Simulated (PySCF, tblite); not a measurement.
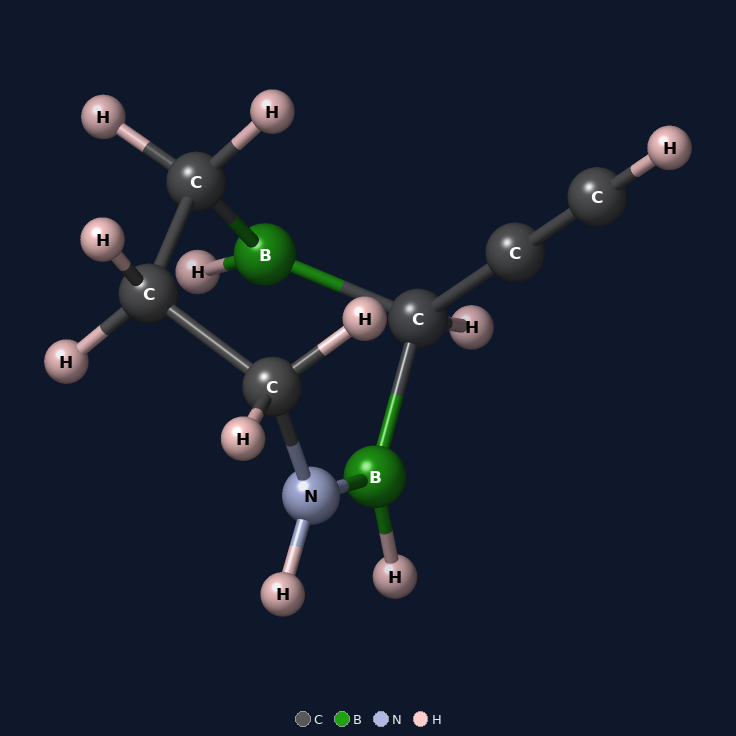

Ball-and-stick drawing of a structure. Every bond is drawn as one stick, whatever its order.

Computed geometry: GFN2-xTB optimisation. A GFN2-xTB frequency run at this geometry shows a minimum.

**Count the atoms of each element.**

C₆H₁₁B₂N, 20 atoms: 6 carbon, 11 hydrogen, 2 boron and 1 nitrogen.

**Does it have rings?**

Independent rings (smallest set): 1 of 7 members.

**What is the point group of this geometry?**

C1.

**Write the SMILES.**

C#C[C@@H]1BCCCNB1

**Count the bonded pairs by element.**

8 C–H, 4 C–C, 3 C–B, 2 B–H, 1 C–N, 1 B–N, 1 N–H.

More results for the same structure follow; atom numbers are the same in all pictures, views and colours differ.

Geometry

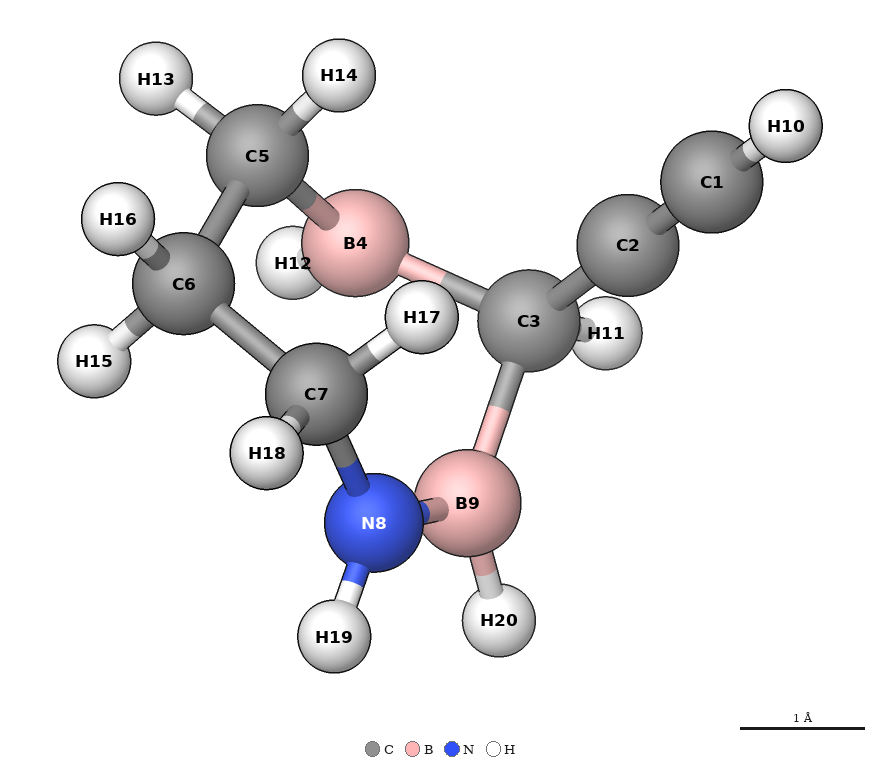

Atoms carry their numbers in the input. A GFN2-xTB frequency run at this geometry shows a minimum.

**Describe the coordination of atom 1.**

C1 has 2 neighbours (C2 at 1.20, H10 at 1.05 Å); the arrangement is linear.

**Describe the coordination of atom 7.**

C7 has 4 neighbours (C6 at 1.53, N8 at 1.46, H17 at 1.09, H18 at 1.09 Å); the arrangement is tetrahedral.

**Describe the coordination of atom 6.**

C6 has 4 neighbours (C5 at 1.54, C7 at 1.53, H15 at 1.09, H16 at 1.09 Å); the arrangement is tetrahedral.

**What is the geometry at B9?**

B9 has 3 neighbours (C3 at 1.62, N8 at 1.38, H20 at 1.17 Å); the arrangement is trigonal planar.

**What is the dihedral angle C6–C7–N8–B9?**

69° in size, that is gauche.

Charges

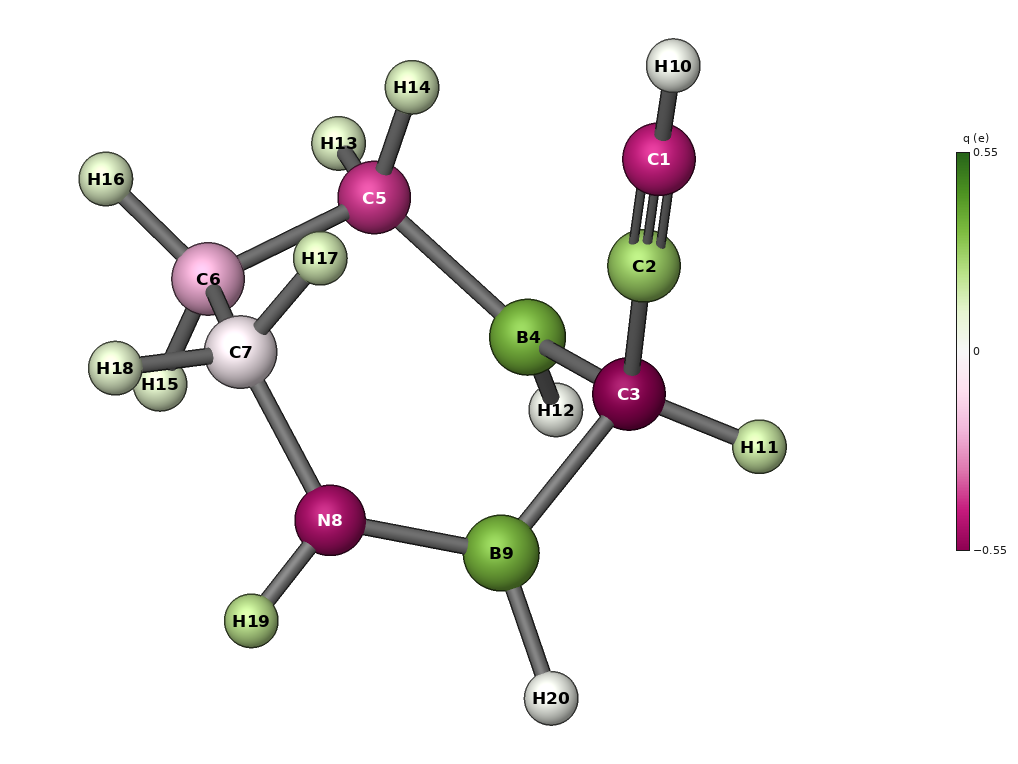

Atoms are coloured by their Mulliken charges. A GFN2-xTB frequency run at this geometry shows a minimum. Level of theory: PBE0/pcSseg-1, gas phase (PySCF 2.14.0).

List the Mulliken charges.

```
atom  value (e)
  C1      −0.44
  C2       0.27
  C3      −0.55
  B4       0.34
  C5      −0.41
  C6      −0.24
  C7      −0.05
  N8      −0.49
  B9       0.34
 H10       0.03
 H11       0.17
 H12       0.03
 H13       0.13
 H14       0.13
 H15       0.12
 H16       0.12
 H17       0.15
 H18       0.11
 H19       0.21
 H20       0.02
```

NMR shielding

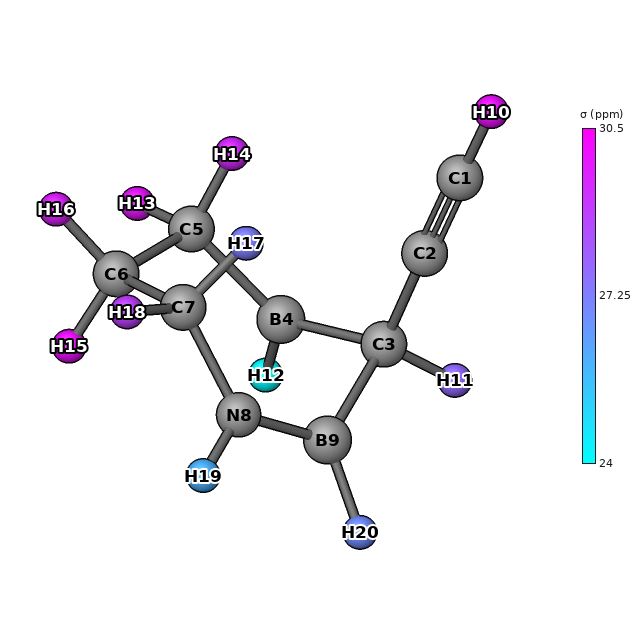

Atoms are coloured by their isotropic NMR shieldings (H only, the others grey). A GFN2-xTB frequency run at this geometry shows a minimum. Method: GIAO PBE0/pcSseg-1 NMR shielding, non-relativistic, gas phase (PySCF 2.14.0).

List the isotropic NMR shieldings of the H atoms.

```csv
atom,σ (ppm)
H10,30.00
H11,27.76
H12,24.13
H13,29.88
H14,29.42
H15,30.06
H16,29.61
H17,27.20
H18,28.83
H19,25.96
H20,26.90
```

Electronic properties

A GFN2-xTB frequency run at this geometry shows a minimum. Properties computed with PBE0/pcSseg-1, gas phase (PySCF 2.14.0).

**Estimate the LUMO energy (Kohn–Sham orbital).**

−1.14 eV.

**Estimate the HOMO energy (Kohn–Sham orbital).**

−7.03 eV.

**Estimate the dipole moment.**

2.36 D.

Mulliken values depend strongly on the basis set and can even reverse the polarity of a bond. The geometry is semi-empirical. Around B such bond lengths and angles can be off by a tenth of an ångström or more and by several degrees, and values that hang on the shape move with them.

Wall time with 20 atoms in the input: PBE0/pcSseg-1 NMR shielding in PySCF, 42 s, on one thread of Arm Neoverse V1. Time covers all that its run computed. The hosts were shared, so times are rough.
